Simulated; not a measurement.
# interstitial Li in Si: molecular dynamics

Aim: see whether the interstitial stays in its void or moves on. The start is relaxed first. Runs: 180 steps of 1 fs under a Langevin thermostat at 600 K; 110 steps of 1.5 fs at constant energy, with velocities drawn for 840 K. The host cell (diamond) has 16 atoms; the extra atom is the last.

Method: DFT PBE, plane waves, PAW, scalar-relativistic, collinear spin.

### 1 The structure to begin with

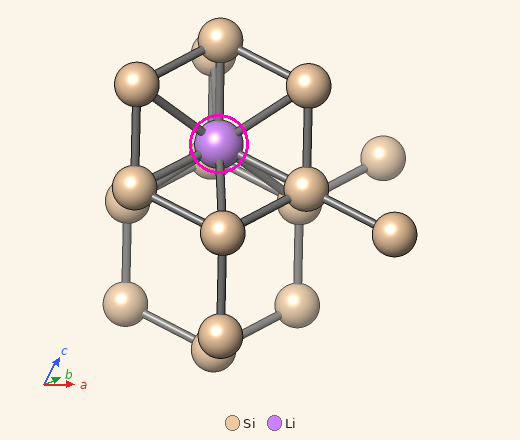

The starting structure, seen from a free direction (silicon light orange, lithium purple). Each atom of the cell is drawn once, at one copy chosen for all pictures, so bonds across the cell's faces may be missing. Ringed: Li17.

The coordinates stand in the first input below.

### 2 Relaxing the start

Contents of input.yaml:

```yaml
accuracy: low
crystal:
  lattice:
    - [0.0, 5.43, 5.43]
    - [5.43, 0.0, 5.43]
    - [5.43, 5.43, 0.0]
  atoms:
    - { symbol: Si, position: [0.0, 0.0, 0.0] }
    - { symbol: Si, position: [0.125, 0.125, 0.125] }
    - { symbol: Si, position: [0.0, 0.0, 0.5] }
    - { symbol: Si, position: [0.125, 0.125, 0.625] }
    - { symbol: Si, position: [0.0, 0.5, 0.0] }
    - { symbol: Si, position: [0.125, 0.625, 0.125] }
    - { symbol: Si, position: [0.0, 0.5, 0.5] }
    - { symbol: Si, position: [0.125, 0.625, 0.625] }
    - { symbol: Si, position: [0.5, 0.0, 0.0] }
    - { symbol: Si, position: [0.625, 0.125, 0.125] }
    - { symbol: Si, position: [0.5, 0.0, 0.5] }
    - { symbol: Si, position: [0.625, 0.125, 0.625] }
    - { symbol: Si, position: [0.5, 0.5, 0.0] }
    - { symbol: Si, position: [0.625, 0.625, 0.125] }
    - { symbol: Si, position: [0.5, 0.5, 0.5] }
    - { symbol: Si, position: [0.625, 0.625, 0.625] }
    - { symbol: Li, position: [0.7532553, 0.2495812, 0.7476313], spin: 1.0 }
magnetization:
  spin_polarized: true
basis:
  ecutwfc: 420.0
kpoints:
  mp_grid: { grid: [2, 2, 2] }
hamiltonian:
  xc: pbe
  pseudopotentials: { kind: paw, paw: { folder: soft_1 } }
scf:
  occupations: { method: fermi_dirac, width: 0.05 }
  lower_state_search: "off"
relax:
  f_tol: 0.08
  max_steps: 25
  adjacent_minimum: "off"
```

Run with:

```
dft run input.yaml --threads 1 --pin off --max-ram 3072MiB --backend cpu --events-out ev --progress --plain --runs-dir out
```

The log of the run, shortened:

```text
Warning: RAYON_NUM_THREADS=1 ignored (pool sized by the plan → 1); use --threads N
[...]
Pseudopotentials: kind: paw
Pseudopotential: Si, paw, valence charge 4, recommended cutoff 420 eV (normal), <dir>
Pseudopotential: Li, paw, valence charge 3, recommended cutoff 420 eV (normal), <dir>
Functional definition: PBE
[...]
Crystal: 17 atoms, lattice volume = 320.206 Å³
Basis set: ecut = 420 eV, 6231 PW (Γ), exchange–correlation on 108×108×108 points (8 copies of the dense FFT grid, shifted against one another)
Bands: 51, of which v1, the nominal top of the filled ones, is band 34 counted from 1 (33 counted from 0)
Symmetry: 1 space group operations
Space group: P1 (ITA 1), of the structure as read, at distance tolerance 6.8e-5 Å
Magnetic group: BNS 1.1 (UNI 1), of the structure as read, at distance tolerance 6.8e-5 Å
k-points: 8
[...]
WARN: the starting moments were not kept: the SCF closed with an absolute magnetisation of 5.4e-4 μB, where they sum to 1 μB in size (1 site). That is at most 0.1 of that sum. Measured as dr2_m measures the in/out step, that magnetisation stands 3.7e-9 eV from none, at or under the [...]
relax step   1: F+E_penalty+E_count = -10375.71450186 eV  Δ(F+E_penalty+E_count) = +0.000e0 eV  max|allowed force component| = 5.934e-1 eV/Å  Δτ_max = 0.0000 Å  (12 SCF iters, dr2 threshold 1.00e-4 eV, accepted)
[...]
Starting moments: Σ|m| = 1 μB on 1 of 17 sites; this step starts from the density that it was given
[...]
SCF iter   1: F=—  HF=-10375.842483 eV  |F-HF|=—  |Δ(HF+E_count)|=         —  Δρ=1.20e-3 (↑1.19e-3 ↓1.20e-3)  dr2=4.79e-2  dr2_m=5.82e-4  M=0.000 μB ∫|m|=0.003 μB  β_m=0.30  ethr=6.32e-5  ⟨swp⟩=2.0  Hψ=2698  notcnv=0  defer=112
[...]
spin=Collinear: Resta preconditioning applied to the charge; magnetization (m = ρ↑ − ρ↓) channel mixes plain (no charge-response kernel on spin).
```

### 3 More of the same log: start relaxed

Output, continued:

```text
SCF iter   2: F=—  HF=-10375.836420 eV  |F-HF|=—  |Δ(HF+E_count)|=   6.06e-3  Δρ=7.94e-4 (↑7.81e-4 ↓7.94e-4)  dr2=1.65e-2  dr2_m=3.38e-4  M=0.000 μB ∫|m|=0.002 μB  β_m=0.52  ethr=6.32e-5  ⟨swp⟩=1.0  Hψ=704  notcnv=0  defer=112
SCF iter   3: F=—  HF=-10375.833733 eV  |F-HF|=—  |Δ(HF+E_count)|=   2.69e-3  Δρ=1.88e-4 (↑1.81e-4 ↓1.88e-4)  dr2=3.87e-4  dr2_m=2.86e-5  M=0.000 μB ∫|m|=0.001 μB  β_m=0.73  ethr=2.46e-5  ⟨swp⟩=2.1  Hψ=1166  notcnv=0  defer=112
SCF iter   4: F=—  HF=-10375.833804 eV  |F-HF|=—  |Δ(HF+E_count)|=   7.12e-5  Δρ=3.47e-5 (↑3.47e-5 ↓3.43e-5)  dr2=3.48e-5  dr2_m=7.44e-8  M=0.000 μB ∫|m|=0.000 μB  β_m=0.77  ethr=5.78e-7  ⟨swp⟩=2.0  Hψ=1229  notcnv=0  defer=112
iter 5 did not close the SCF: its close was put off for a magnetic moment that had not settled (scf_convergence_deferred on its scf_iter line)
SCF iter   5: F=-10375.833811 eV  HF=-10375.833809 eV  |F-HF|=1.59e-6  |Δ(HF+E_count)|=   4.77e-6  Δρ=1.20e-5 (↑1.11e-5 ↓1.20e-5)  dr2=2.16e-6  dr2_m=4.52e-8  M=0.000 μB ∫|m|=0.000 μB  β_m=0.89  ethr=3.29e-8  ⟨swp⟩=4.0  Hψ=2247  notcnv=0
SCF iter   6: F=-10375.833811 eV  HF=-10375.833811 eV  |F-HF|=6.76e-8  |Δ(HF+E_count)|=   2.08e-6  Δρ=2.04e-6 (↑2.00e-6 ↓2.04e-6)  dr2=7.96e-8  dr2_m=1.01e-9  M=0.000 μB ∫|m|=0.000 μB  ethr=3.22e-9  ⟨swp⟩=1.0  Hψ=2164  notcnv=0
the starting moments were not kept: the SCF closed with an absolute magnetisation of 1.6e-5 μB, where they sum to 1 μB in size (1 site). That is at most 0.1 of that sum. Measured as dr2_m measures the in/out step, that magnetisation stands 7.7e-12 eV from none, at or under the dr2_threshold of 2.2e-5 eV: it is no larger than a step whose dr2_m would equal this threshold.
SCF 2 converged in 6 iterations: F = -10375.833811 eV  dr2 = 7.96e-8
relax step   2: F+E_penalty+E_count = -10375.83381106 eV  Δ(F+E_penalty+E_count) = -1.193e-1 eV  max|allowed force component| = 1.388e-1 eV/Å  Δτ_max = 0.0432 Å  (6 SCF iters, dr2 threshold 2.20e-5 eV, accepted)
SCF iter   1: F=—  HF=-10375.839469 eV  |F-HF|=—  |Δ(HF+E_count)|=         —  Δρ=6.44e-4 (↑6.07e-4 ↓6.44e-4)  dr2=5.45e-3  dr2_m=7.18e-4  M=0.000 μB ∫|m|=0.003 μB  β_m=0.30  ethr=8.62e-5  ⟨swp⟩=4.1  Hψ=2036  notcnv=0  defer=112
preconditioner: auto → Resta (q_TF=auto, 2.102 Å⁻¹)  ε∞=5.3  [insulator: Δε(μ)=0.185 eV  Ē_g=8.044 eV  σ=0.050 eV  W_gap=0.62  n_scr=58 (ndim 8)  ℏωp=16.7 eV  f_vac=0.000  D(μ)=4.13/eV (n_scr^D=14)  ε∞_Penn≈5.3]
spin=Collinear: Resta preconditioning applied to the charge; magnetization (m = ρ↑ − ρ↓) channel mixes plain (no charge-response kernel on spin).
SCF iter   2: F=—  HF=-10375.839971 eV  |F-HF|=—  |Δ(HF+E_count)|=   5.03e-4  Δρ=4.62e-4 (↑4.34e-4 ↓4.62e-4)  dr2=1.91e-3  dr2_m=4.08e-4  M=0.000 μB ∫|m|=0.002 μB  β_m=0.56  ethr=8.14e-6  ⟨swp⟩=1.4  Hψ=951  notcnv=0  defer=112
SCF iter   3: F=—  HF=-10375.840960 eV  |F-HF|=—  |Δ(HF+E_count)|=   9.89e-4  Δρ=1.03e-4 (↑9.99e-5 ↓1.03e-4)  dr2=3.48e-5  dr2_m=2.47e-5  M=0.000 μB ∫|m|=0.001 μB  β_m=0.78  ethr=2.85e-6  ⟨swp⟩=2.0  Hψ=1238  notcnv=0  defer=112
SCF iter   4: F=—  HF=-10375.840974 eV  |F-HF|=—  |Δ(HF+E_count)|=   1.44e-5  Δρ=1.20e-5 (↑1.16e-5 ↓1.20e-5)  dr2=4.42e-6  dr2_m=7.18e-8  M=0.000 μB ∫|m|=0.000 μB  β_m=0.75  ethr=5.20e-8  ⟨swp⟩=2.0  Hψ=1264  notcnv=0  defer=112
SCF iter   5: F=—  HF=-10375.840974 eV  |F-HF|=—  |Δ(HF+E_count)|=   6.18e-7  Δρ=3.64e-6 (↑3.62e-6 ↓3.64e-6)  dr2=2.35e-7  dr2_m=7.35e-9  M=0.000 μB ∫|m|=0.000 μB  β_m=0.88  ethr=6.60e-9  ⟨swp⟩=2.1  Hψ=1123  notcnv=0  defer=112
iter 6 did not close the SCF: its close was put off for a magnetic moment that had not settled (scf_convergence_deferred on its scf_iter line)
SCF iter   6: F=-10375.840974 eV  HF=-10375.840974 eV  |F-HF|=6.82e-9  |Δ(HF+E_count)|=   1.78e-7  Δρ=1.02e-6 (↑9.66e-7 ↓1.02e-6)  dr2=2.37e-8  dr2_m=4.96e-10  M=0.000 μB ∫|m|=0.000 μB  β_m=0.94  ethr=1.49e-10  ⟨swp⟩=4.1  Hψ=2338  notcnv=0
SCF iter   7: F=-10375.840974 eV  HF=-10375.840974 eV  |F-HF|=3.04e-10  |Δ(HF+E_count)|=   1.47e-8  Δρ=1.88e-7 (↑1.88e-7 ↓1.87e-7)  dr2=8.59e-10  dr2_m=1.33e-11  M=-0.000 μB ∫|m|=0.000 μB  ethr=3.54e-11  ⟨swp⟩=1.4  Hψ=2197  notcnv=0
the starting moments were not kept: the SCF closed with an absolute magnetisation of 7.7e-7 μB, where they sum to 1 μB in size (1 site). That is at most 0.1 of that sum. Measured as dr2_m measures the in/out step, that magnetisation stands 1.5e-13 eV from none, at or under the dr2_threshold of 1.0e-7 eV: it is no larger than a step whose dr2_m would equal this threshold.
SCF 3 converged in 7 iterations: F = -10375.840974 eV  dr2 = 8.59e-10
relax step   3: F+E_penalty+E_count = -10375.84097402 eV  Δ(F+E_penalty+E_count) = -7.163e-3 eV  max|allowed force component| = 1.490e-2 eV/Å  Δτ_max = 0.0124 Å  (7 SCF iters, accepted)
SCF converged after 7 iterations
Magnetization: -0.0000 μB (33.5000 up, 33.5000 down)
Absolute magnetization: 0.0000 μB (∫|ρ↑−ρ↓|, with the PAW one-centre terms)
Spin contamination: 0.0000 ħ² per cell (⟨S²⟩ above its minimum at these occupations)
Per-site moments (μB) at R_I (Å): [(6.083475275799581e-10, 0.9684327737246651), (2.453470422596127e-9, 0.9611196794292115), (-4.994665199581001e-9, 0.9683986954144967), (-4.0632860495580555e-9, 0.9481058937672748), (-1.2545050819328073e-8, 0.9611154481653635), (1.7044573941240174e-9, 0.9611202383580444), (-4.217471454381095e-9, 0.9683973142733782), (8.478143854154098e-9, 0.9611217596037149), (3.2998339034674276e-9, 0.9684962526283635), (-9.422175185340596e-9, 0.9483366370995563), (1.0002475502416052e-9, 0.9481058937672748), (-5.965792702980056e-9, 0.9482603223375468), (2.715994120213703e-9, 0.9684952942684851), (-6.795579097056564e-9, 0.9611154481653635), (1.025752019465411e-9, 0.9684593059547705), (-9.397409168343376e-9, 0.948258849212818), (9.733409328081349e-9, 0.9897040943904)]
Free energy (F): -10375.840974 eV
Harris-Foulkes:  -10375.840974 eV  (|F-HF|=3.04e-10)
Internal energy: -10375.807811 eV  (E = F + TS)
E sigma→0 (E₀):  -10375.824392 eV
Entropy (-TS):   -0.033163 eV (-1.951 meV/atom)
Fermi energy:    7.106489 eV
--- Per-component energies (eV) ---
  E_band       = 12.185341
  E_kinetic    = 676.616541
  E_local      = -513.803433  (includes V_loc(G=0)·N_el)
  E_nonlocal   = 345.190286
  E_hartree    = 163.630410
  E_xc         = -914.302839
  E_vxc        = -778.539103  (∫ρ·V_xc dr)
  E_paw        = -8210.704044  (= ΣΔE_a)
  E_vpaw       = -44.540680  (= ΣTr[D̂ρ^β])
  E_aug_tail   = 0.000863  (compensation charges beyond the density's cutoff)
  E_ewald      = -1922.435595
  E_smearing   = -0.033163  (= −TS)
  E_closure    = -0.000000  (closes the sum)
  Σ components = -10375.840974   (vs F -10375.840974, Δ=0.00e0)
--- Forces (eV/Å), atoms counted from 1 ---
  atom   1  Si    -0.00035878    -0.01170198     0.00035652
  atom   2  Si    -0.01490055     0.01421664    -0.01303764
  atom   3  Si     0.01264116     0.00007396     0.00054381
  atom   4  Si     0.00844131    -0.01050722    -0.00839935
  atom   5  Si     0.00019842    -0.00003274    -0.00018864
  atom   6  Si     0.01304383     0.01419020     0.01490338
  atom   7  Si    -0.00053638     0.00006251    -0.01266559
  atom   8  Si    -0.01434949    -0.01322876     0.01438064
  atom   9  Si    -0.00041624     0.00031924     0.00984506
  atom  10  Si    -0.01252756    -0.00867430     0.01256270
  atom  11  Si    -0.00077135     0.00029335     0.00076837
  atom  12  Si     0.00745300     0.01138285     0.01340585
  atom  13  Si    -0.00986805     0.00030915     0.00042409
  atom  14  Si     0.01387020    -0.01457720    -0.01383814
  atom  15  Si    -0.00059388     0.01084036     0.00061313
  atom  16  Si    -0.01337566     0.01138689    -0.00741528
  atom  17  Li     0.01204788    -0.00435260    -0.01225692
  max |Σ_I F_I| component: 2.14e-6 eV/Å
--- Relaxed structure (3 steps of the walk, 3 accepted, 0 SCFs on fresh bases) ---
  F+E_penalty+E_count = -10375.84097402 eV   max|allowed force component| = 1.490e-2 eV/Å
  atoms:
    - { symbol: Si, position: [0.0019284428795070868, -0.001750257169467352, 0.0015725736011168831] }
    - { symbol: Si, position: [0.12391914710231954, 0.12839463055741251, 0.12382888959448068] }
    - { symbol: Si, position: [0.0019000771660850821, -0.0017775826912711037, 0.4982077726656363] }
    - { symbol: Si, position: [0.13387293052943167, 0.12205130984753937, 0.6220251658669937] }
    - { symbol: Si, position: [-1.7826910494123105e-5, 0.5000019930635841, 1.3423078943586297e-5] }
    - { symbol: Si, position: [0.12391891352223014, 0.6238576509463946, 0.12382860339527813] }
    - { symbol: Si, position: [0.001899448198179221, 0.501672101675681, 0.4982071537748506] }
    - { symbol: Si, position: [0.12390613873388362, 0.6238445912505617, 0.6284052530483997] }
    - { symbol: Si, position: [0.49833661632547255, -0.0016971575361111046, 0.0016173745224304648] }
    - { symbol: Si, position: [0.6223649915128854, 0.12231649325320582, 0.13300293002176633] }
    - { symbol: Si, position: [0.5004486078476635, -5.461972287695849e-5, 0.49966772110390817] }
    - { symbol: Si, position: [0.6222726919302524, 0.12222663447538273, 0.622197548353838] }
    - { symbol: Si, position: [0.4983359940024217, 0.5017455760799991, 0.001616747673241048] }
    - { symbol: Si, position: [0.6283764398742663, 0.6238843629080976, 0.12385542717174514] }
    - { symbol: Si, position: [0.4983083876921303, 0.5017174132311433, 0.4982597871970854] }
    - { symbol: Si, position: [0.6222703233008012, 0.6333107853589873, 0.6221953503035647] }
    - { symbol: Li, position: [0.7512139762929648, 0.2498372744717378, 0.7491295786267218] }
```

Wall time 42 s (1 thread of Arm Neoverse V2, shared host); peak memory 0.65 GiB.

Relaxation path:

```
step  energy from step 1 (eV/cell)  largest force component (eV/Å)
   1                        0.0000                          0.5934
   2                       -0.1193                          0.1388
   3                       -0.1265                          0.0149
```

Step 1 is the start.

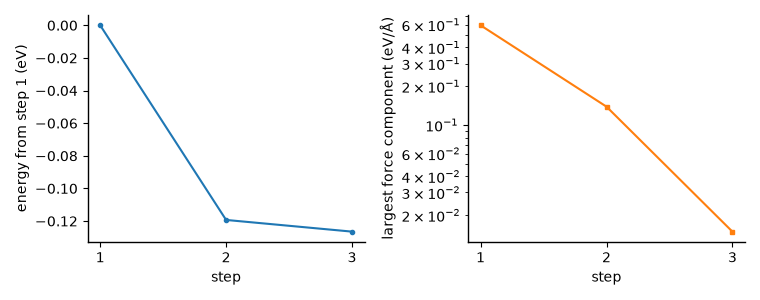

How energy and force went from step to step.

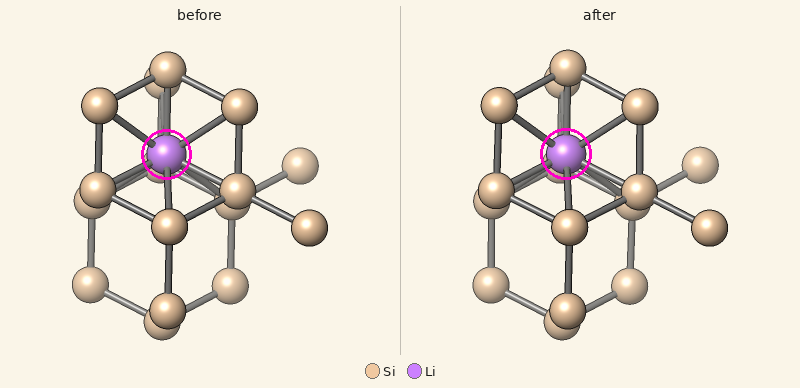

Before and after, at one scale. Each atom of the cell is drawn once, at one copy chosen for all pictures, so bonds across the cell's faces may be missing.

Largest move: Si4, 0.06 Å.

(Continued in part 2 of 3.)
